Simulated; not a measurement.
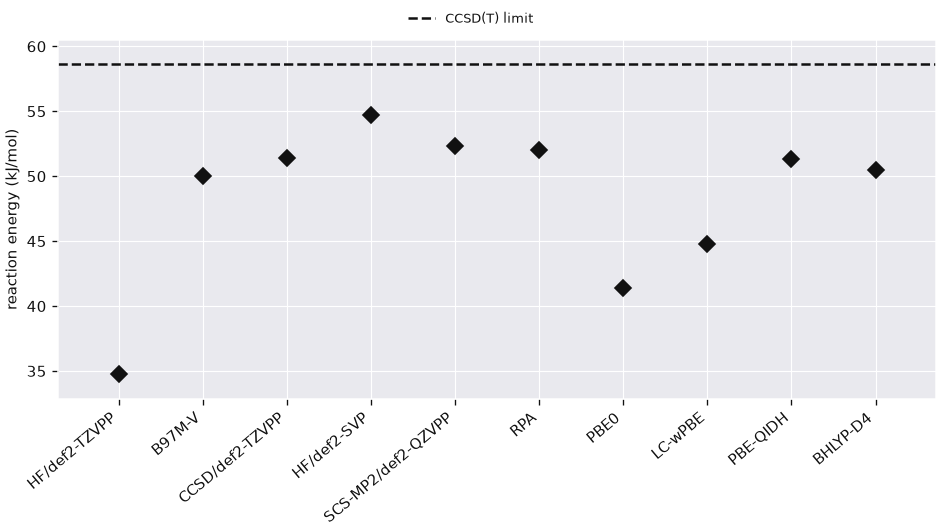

Electronic reaction energy of CH₆FInO₄Si ([CH3][In]([F])[O][Si](O)(O)O) + H₂O (O) → CH₄FInO ([CH3][In]([OH])[F]) + SiH₄O₄ (O[Si](O)(O)O) (SMILES in brackets) at several levels (functionals in def2-TZVPP unless a basis is named), isolated molecules at PBE0-D4 triple-zeta geometries, minima by their frequencies, no zero-point or thermal terms. The line is frozen-core CCSD(T) at the basis limit (MP2 extrapolated from triple and quadruple zeta, plus CCSD(T) less MP2 in a smaller set). RPA and PBE-QIDH hold a correlation term that converges slowly with the basis, so part of the distance to the limit is basis error. No dispersion term is added to PBE0, LC-wPBE and PBE-QIDH. The distance of CCSD/def2-TZVPP, HF/def2-SVP and SCS-MP2/def2-QZVPP to the limit includes basis error. Core potentials past Kr. The limit lies 4.3 kJ/mol from CCSD(T)/def2-TZVPP, so the line itself is uncertain by a part of that.

**What do zero-point energy and temperature add?**

Zero-point change 0.9 kJ/mol; at 298.15 K and 1 bar the CCSD(T) limit plus thermal terms gives an enthalpy of reaction of 56.8 and a free energy of 47.2 kJ/mol (harmonic PBE0-D4 modes, ideal gas).

**Give the values.**

| level | kJ/mol | less CCSD(T) limit |
| --- | --- | --- |
| HF/def2-TZVPP | 34.8 | −23.9 |
| B97M-V | 50.0 | −8.6 |
| CCSD/def2-TZVPP | 51.4 | −7.2 |
| HF/def2-SVP | 54.7 | −3.9 |
| SCS-MP2/def2-QZVPP | 52.4 | −6.3 |
| RPA | 52.0 | −6.6 |
| PBE0 | 41.4 | −17.2 |
| LC-wPBE | 44.8 | −13.8 |
| PBE-QIDH | 51.4 | −7.3 |
| BHLYP-D4 | 50.5 | −8.1 |
| CCSD(T) limit | 58.6 | 0.0 |

Caveats: outer-core shells are correlated without core-valence functions, which makes the correlated values less sure; spin-orbit coupling is left out, and with In it can shift these values; one conformer of each flexible molecule.
